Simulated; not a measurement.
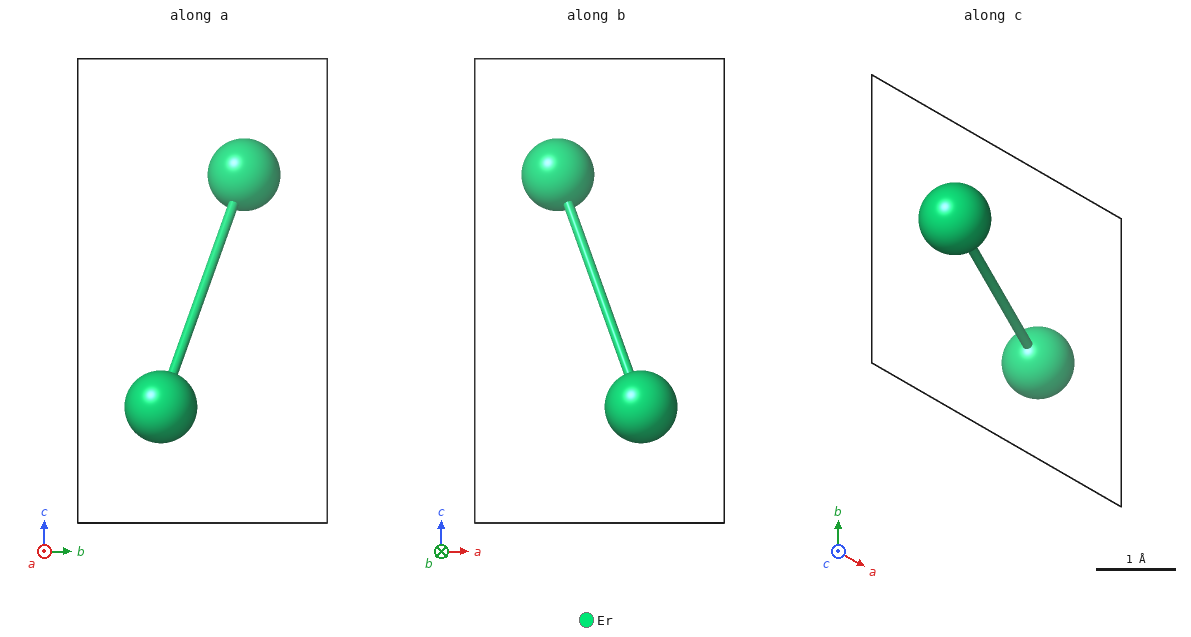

View along the a axis, along the b axis and along the c axis, drawn as a ball-and-stick model. One conventional unit cell is framed, with atoms on its boundary repeated.

Bonds shown: Er–Er up to 4.06 Å (cut-off distances).

Question: What is the cell content?

Answer: 2 (erbium), counting shared atoms by their share.

Question: What kind of lattice is this?

Answer: Primitive hexagonal.

Question: Give the prototype.

Answer: Hexagonal close-packed (Mg type).

Question: How far does the bonding extend?

Answer: The bonds build a three-dimensional framework.

The structure was taken from the standard structure of this element. It was relaxed at fixed volume with DFT r2SCAN, scalar-relativistic, plane waves, PAW.

Run time: a run of the r2SCAN fixed-volume relaxation behind this (2 atoms in its input) needed 87 s of wall time on 2 threads (processor not recorded). The program was a development build.
